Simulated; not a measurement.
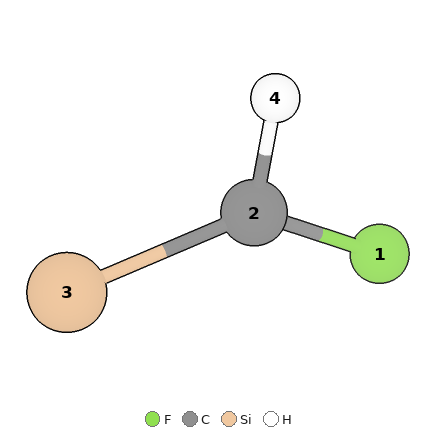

Numbered structure. The geometry was computed by an optimisation with PBE0-D4/def2-TZVP. No frequency run is at hand to confirm it as a minimum.

Which atoms are bonded, and how long are the bonds?

```json
{"bond": "F1–C2", "length (Å)": "1.337"}
{"bond": "C2–Si3", "length (Å)": "1.730"}
{"bond": "C2–H4", "length (Å)": "1.103"}
```

The PBE-D4/def2-TZVPP run behind this (4 atoms in its input) took 2.1 s (wall time) on 2 threads of Arm Neoverse V1. The host was shared, and the program was a development build.
